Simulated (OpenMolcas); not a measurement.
## Run report: GeH₄, single-point calculation

System: GeH₄.
Method: FNO-MP2/def2-TZVPD, RHF (OpenMolcas 26.06).

The geometry comes from this level: PBE0-D4/def2-TZVP.

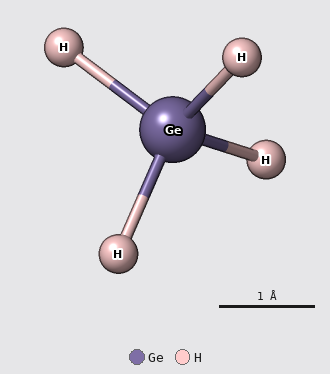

**Figure 1.** The structure as given in the input (ball-and-stick view, seen at a tilt). Sticks mark near contacts. Bond lengths as drawn: Ge–H 1.53 Å.

**Input**
```
&gateway
baslib=$CurrDir
coord=input.xyz
basis=def2-TZVPD
group=NoSym
ricd
&seward
&scf
prorbitals=0
&mbpt2
fnomp2=0.6
domp2
frozen=9
```

**File input.xyz**
```
5

Ge     0.000100     0.000100     0.000000
H      1.148100    -0.756300     0.680600
H     -1.238800    -0.030000     0.904200
H     -0.329200    -0.669100    -1.340600
H      0.419800     1.455400    -0.244100
```

Machine: 1 thread of Arm Neoverse V2, 24 GiB of memory available, shared host.

Command:
```bash
export MOLCAS_MEM=1860
pymolcas job.input > job.log
```

**The program's output**
```
--- Start Module: gateway ---

                                              &GATEWAY

                       available to each process: 1.9 GB of memory, 1 thread

 Basis Set     1 Label: GE.DEF2-TZVPD
 Basis set is read from library:.
 basistype.tbl is not found

 Basis Set     2 Label: H.DEF2-TZVPD
 Basis set is read from library:.
 basistype.tbl is not found

++    Symmetry information:
      ---------------------

                    Character Table for C1

                             E
                    a        1  x, y, xy, Rz, z, xz, Ry, yz, Rx, I
--

++    Basis set information:
      ----------------------

      Basis set label: GE.DEF2-TZVPD.........

      Electronic valence basis set:
      ------------------
      Associated Effective Charge  32.000000 au
      Associated Actual Charge     32.000000 au
      Nuclear Model: Point charge

      Shell  nPrim  nBasis  Cartesian Spherical Contaminant
         s      18       7        X
         p      12       5        X
         d       9       5                 X
         f       1       1                 X

      Basis set label: H.DEF2-TZVPD.........

      Electronic valence basis set:
      ------------------
      Associated Effective Charge   1.000000 au
      Associated Actual Charge      1.000000 au
      Nuclear Model: Point charge

      Shell  nPrim  nBasis  Cartesian Spherical Contaminant
         s       5       3        X
         p       2       2        X
--

++    Molecular structure info:
      -------------------------

                    ************************************************
                    **** Cartesian Coordinates / bohr, angstrom ****
                    ************************************************

     Center  Label                x              y              z                     x              y              z
        1      GE1              0.000189       0.000189       0.000000              0.000100       0.000100       0.000000
        2      H2               2.169595      -1.429200       1.286148              1.148100      -0.756300       0.680600
        3      H3              -2.340993      -0.056692       1.708690             -1.238800      -0.030000       0.904200
        4      H4              -0.622098      -1.264416      -2.533367             -0.329200      -0.669100      -1.340600
        5      H5               0.793307       2.750307      -0.461282              0.419800       1.455400      -0.244100

                    ***************************************
                    *    InterNuclear Distances / bohr    *
                    ***************************************

               1 GE1           2 H2            3 H3            4 H4            5 H5
    1 GE1      0.000000
    2 H2       2.898905        0.000000
    3 H3       2.898964        4.733679        0.000000
    4 H4       2.899037        4.733856        4.733735        0.000000
    5 H5       2.899132        4.734550        4.734117        4.734439        0.000000

                    *******************************************
                    *    InterNuclear Distances / angstrom    *
                    *******************************************

               1 GE1           2 H2            3 H3            4 H4            5 H5
    1 GE1      0.000000
    2 H2       1.534034        0.000000
    3 H3       1.534065        2.504955        0.000000
    4 H4       1.534104        2.505049        2.504985        0.000000
    5 H5       1.534155        2.505416        2.505187        2.505357        0.000000

                    **************************************
                    *    Valence Bond Angles / degree    *
                    **************************************
                          Atom centers                 Phi
                      2 H2       1 GE1      3 H3       109.46
                      2 H2       1 GE1      4 H4       109.47
                      2 H2       1 GE1      5 H5       109.49
                      3 H3       1 GE1      4 H4       109.46
                      3 H3       1 GE1      5 H5       109.47
                      4 H4       1 GE1      5 H5       109.48
--

            Nuclear Potential Energy             45.42042419 au

--- Stop Module: gateway /rc=_RC_ALL_IS_WELL_ ---
--- Module gateway spent 1 second ---

--- Start Module: seward ---

                                              &SEWARD

                       available to each process: 1.9 GB of memory, 1 thread

               SEWARD will generate:
                  Multipole Moment integrals up to order  2
                  Kinetic Energy integrals
                  Nuclear Attraction integrals (point charge)
                  One-Electron Hamiltonian integrals
                  Velocity integrals
                  Orbital angular momentum around (  0.0002   0.0002   0.0000 )
                  Velocity quadrupole around (  0.0002   0.0002   0.0000 )
                  RI decomposed two-electron repulsion integrals stored Cholesky style
                   - acCD auxiliary basis
                   - CD Threshold:   1.00E-04

                   Integrals are discarded if absolute value <: 1.00E-14
                   Integral cutoff threshold is set to       <: 1.00E-16

            Nuclear Potential Energy             45.42042419 au

      Basis set specifications :
      Symmetry species         a
      Basis functions           90

--- Stop Module: seward /rc=_RC_ALL_IS_WELL_ ---

--- Start Module: scf ---

                                                &SCF

                       available to each process: 1.9 GB of memory, 1 thread

++    Input section:
      --------------

      Header of the integral files:

      Cartesian coordinates in angstrom:
      -----------------------------------------------------
      No.  Label        X            Y            Z
      -----------------------------------------------------
       1   GE1        0.00010000   0.00010000   0.00000000
       2   H2         1.14810000  -0.75630000   0.68060000
       3   H3        -1.23880000  -0.03000000   0.90420000
       4   H4        -0.32920000  -0.66910000  -1.34060000
       5   H5         0.41980000   1.45540000  -0.24410000
      -----------------------------------------------------
      Nuclear repulsion energy =   45.42042419
--

++    Orbital specifications:
      -----------------------

      Symmetry species               1
                                     a
      Frozen orbitals                0
      Occupied orbitals             18
      Secondary orbitals            72
      Deleted orbitals               0
      Total number of orbitals      90
      Number of basis functions     90
--

      Molecular charge                           0.000

++    Optimization specifications:
      ----------------------------

      SCF Algorithm: LK-RI/DF
      LK screening threshold:                     4.50E-02
      Local-Exchange (LK) algorithm.
       - the density matrix is decomposed
      The actual AO density is used
      Number of density matrices in core                 5
      Maximum number of NDDO SCF iterations            400
      Maximum number of HF SCF iterations              400
      Threshold for SCF energy change             1.00E-09
      Threshold for density matrix                1.00E-04
      Threshold for Fock matrix                   1.50E-04
      Threshold for linear dependence             1.00E-09
      Threshold at which DIIS is turned on        1.50E-01
      Maximum depth in the DIIS procedure                5
      Maximum depth in the BFGS Hessian update          30
      Threshold at which QNR/C2DIIS is turned on  7.50E-02
      Threshold for Norm(delta) (QNR/C2DIIS)      1.00E-03
      All orbitals punched on: SCFORB
--

      Input vectors read from INPORB
      Orbital file label: *Guess orbitals

++ Convergence information
                                   SCF        iterations: Energy and convergence statistics

Iter     Tot. SCF        One-elec.       Two-elec.     Energy      Max Dij or  Max Fij      DNorm      TNorm      AccCon     Time
         Energy          Energy          Energy        Change      Delta Norm                                                in Sec.

 The total and one-electron energies are shifted by a value of      2000. a.u.

   1   -77.523983325  -983.389468411   860.445060897   0.00E+00    1.70E-01*   1.23E+00*    8.35E+00   3.12E+02   None         0.
   2   -77.675972541  -989.093590885   865.997194155  -1.52E-01*   2.21E-02*   1.18E-02*    8.49E+00   3.13E+02   EDIIS        0.
   3   -77.678538174  -987.853728721   864.754766358  -2.57E-03*   7.07E-03*   5.41E-03*    8.51E+00   3.13E+02   c2DIIS       0.
   4   -77.678762777  -988.492291152   865.393104185  -2.25E-04*   4.68E-03*   3.73E-03*    8.51E+00   3.13E+02   QNRc2DIIS    0.
   5   -77.678805495  -988.098580872   864.999351189  -4.27E-05*   1.59E-03*   2.44E-03*    8.51E+00   3.13E+02   QNRc2DIIS    0.
   6   -77.678828312  -988.251764830   865.152512329  -2.28E-05*   8.05E-04    1.38E-04     8.51E+00   3.13E+02   QNRc2DIIS    0.
   7   -77.678828966  -988.259089698   865.159836543  -6.54E-07*   3.02E-05    8.42E-06     8.51E+00   3.13E+02   QNRc2DIIS    0.
   8   -77.678828967  -988.258987060   865.159733904  -1.44E-09*   1.98E-06    7.37E-07     8.51E+00   3.13E+02   QNRc2DIIS    0.
   9   -77.678828967  -988.258996561   865.159743404  -8.19E-12    2.06E-07    7.92E-08     8.51E+00   3.13E+02   QNRc2DIIS    0.

       Convergence after   9 Iterations
--

 *****************************************************************************************************************************
 *                                             SCF/KS-DFT Program, Final results                                             *
 *                                                       Final Results                                                       *
 *****************************************************************************************************************************

::    Total SCF energy                              -2077.6788289672
      One-electron energy                           -2988.2589965606
      Two-electron energy                             865.1597434043
      Nuclear repulsion energy                         45.4204241890
      Kinetic energy (interpolated)                  2077.6123122791
      Virial theorem                                    1.0000320159
      Total spin, S(S+1)                                0.0000000000
      Total spin, S                                     0.0000000000
      Max non-diagonal density matrix element           0.0000001906
      Max non-diagonal Fock matrix element              0.0000000130

      No orbitals printed

++    Molecular charges:
      ------------------

      Mulliken charges per centre
      ---------------------------

                GE1     H2      H3      H4      H5
      Total   32.0500  0.9875  0.9875  0.9875  0.9875

      N-E     -0.0500  0.0125  0.0125  0.0125  0.0125

      Total electronic charge=   36.000000

      Total            charge=   -0.000000
--

++    Molecular properties:
      ---------------------

      Charge (e):
                      =   -0.0000
      Dipole Moment (debye):
      Origin of the operator (angstrom)=    0.0001    0.0001    0.0000
                   X=  5.6125E-04               Y=  3.8631E-04               Z= -6.7618E-05           Total=  6.8470E-04
      Quadrupole Moment (debye*angstrom):
      Origin of the operator (angstrom)=    0.0001    0.0001    0.0000
                  XX= -2.1194E+01              XY= -2.7637E-07              XZ=  1.4527E-04              YY= -2.1193E+01
                  YZ= -1.2500E-04              ZZ= -2.1194E+01
      In traceless form (debye*angstrom)
                  XX= -1.0365E-04              XY= -4.1456E-07              XZ=  2.1790E-04              YY=  3.5190E-04
                  YZ= -1.8750E-04              ZZ= -2.4825E-04
--

--- Stop Module: scf /rc=_RC_ALL_IS_WELL_ ---
--- Module scf spent 1 second ---

--- Start Module: mbpt2 ---

                                               &MBPT2

                       available to each process: 1.9 GB of memory, 1 thread

WARNING!
Default frozen orbitals as non valence orbitals is overwritten by user input.
Default values:  14

      Cartesian coordinates in angstrom:
      -----------------------------------------------------
      No.  Label        X            Y            Z
      -----------------------------------------------------
       1   GE1        0.00010000   0.00010000   0.00000000
       2   H2         1.14810000  -0.75630000   0.68060000
       3   H3        -1.23880000  -0.03000000   0.90420000
       4   H4        -0.32920000  -0.66910000  -1.34060000
       5   H5         0.41980000   1.45540000  -0.24410000
      -----------------------------------------------------
      Nuclear repulsion energy =   45.42042419

      Contents of RUNFILE file:
      -------------------------

      Symmetry species                           1
                                                 a
      Number of basis functions                 90
      Frozen occupied orbitals                   9
      Active occupied orbitals                   9
      Active external orbitals                  72
      Deleted external orbitals                  0

      Reference numbers of frozen occupied orbitals according to the original input sequence
      symmetry species 1                        1  2  3  4  5  6  7  8  9

      Energies of the active occupied orbitals

      symmetry species 1                    -1.629137     -1.629136     -1.629134     -1.625426     -1.625425
                                            -0.737377     -0.472693     -0.472665     -0.472652

      Energies of the active external orbitals

      symmetry species 1                     0.076544      0.123500      0.123505      0.123518      0.144005
                                             0.144007      0.173503      0.173513      0.173518      0.236690
                                             0.266679      0.266683      0.266699      0.332380      0.332389
                                             0.332401      0.344357      0.344364      0.348187      0.378614
                                             0.378647      0.378676      0.566958      0.570828      0.570845
                                             0.580984      0.581003      0.581020      0.619376      0.619382
                                             0.619403      0.807277      0.807291      0.807314      0.919363
                                             1.229743      1.229756      1.229772      1.260338      1.260356
                                             1.360484      1.360531      1.360552      1.376098      1.376129
                                             1.376147      1.559571      2.107803      2.107834      2.107864
                                             2.113583      2.113612      2.272542      2.272668      2.272816
                                             2.702344      2.835386      2.835587      2.835654      3.017427
                                             3.103173      3.103178      3.103180      3.166498      3.166516
                                             3.282749      3.282793      3.282810      4.918035      4.918115
                                             4.918146      6.245286

      ********************************************************************************************************
      *                                               Results                                                *
      ********************************************************************************************************

-------------------------------------------------------
 Start FNO-MP2 section
-------------------------------------------------------

 NOs specified:  60% of the total virtual space
 ------------------------------------------------------
    Symm.     Trace     (Full Dmat)     (Partial Dmat)
 ------------------------------------------------------
       1               0.252268E-01      0.249913E-01
 ------------------------------------------------------
   Sum :               0.252268E-01      0.249913E-01
 ------------------------------------------------------

 Secondary orbitals after selection:  43
 Deleted orbitals after selection:    29

 Energies of the active virtual orbitals

 symmetry species 1                          0.240788      0.245597      0.258102      0.292907      0.297772
                                             0.315545      0.432269      0.443590      0.451255      0.549677
                                             0.910892      0.945349      0.952497      0.957022      1.015205
                                             1.033089      1.069614      1.084915      1.307633      1.355789
                                             1.358354      1.456392      1.484122      1.510010      1.615769
                                             1.991102      2.036504      2.049718      2.085593      2.112935
                                             2.199939      2.241169      2.284764      2.329374      3.044368
                                             3.052805      3.069869      3.085142      3.104117      4.143395
                                             4.168409      4.206213      4.905069

-------------------------------------------------------
 End FNO-MP2 section
-------------------------------------------------------

       SCF energy                           =    -2077.6788289672 a.u.
       Second-order correlation energy      =       -0.2646922663 a.u.
       ( Opposite-Spin contribution         =       -0.1971554783 )
       ( Same-Spin contribution             =       -0.0661813984 )
       ( Truncation error estimate          =       -0.0013553896 )

       Total energy                         =    -2077.9435212336 a.u.

       Reference weight ( Cref**2 )         =        0.93108

::    Total MBPT2 energy                            -2077.9435212336

       Zeroth-order energy (E0)             =    -1212.5190855629 a.u.

       Shanks-type energy S1(E)             =    -2077.9436022399 a.u.

--- Stop Module: mbpt2 /rc=_RC_ALL_IS_WELL_ ---

.##################.
.# Happy landing! #.
.##################.

    Timing: Wall=3.29 User=2.95 System=0.33
```

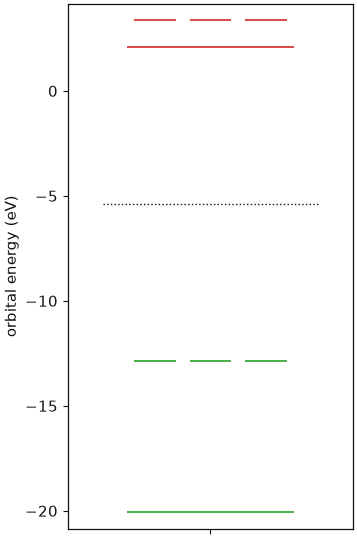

**Figure 2.** Orbital energies near the frontier (SCF reference); the dotted line parts filled from empty levels, and levels within 0.02 eV of each other stand side by side. Highest filled −12.86 eV, lowest empty 2.08 eV, 14.94 eV apart.

**Key numbers**

```json
{"quantity": "outcome", "value": "converged"}
{"quantity": "total energy", "value": "−2077.943521 hartree"}
{"quantity": "SCF energy", "value": "−2077.678829 hartree"}
{"quantity": "correlation energy", "value": "−0.264692 hartree"}
{"quantity": "basis functions", "value": "90"}
{"quantity": "HOMO of the SCF reference", "value": "−12.86 eV"}
{"quantity": "LUMO of the SCF reference", "value": "2.08 eV"}
{"quantity": "wall time", "value": "3.6 s"}
{"quantity": "peak memory", "value": "0.11 GiB"}
```
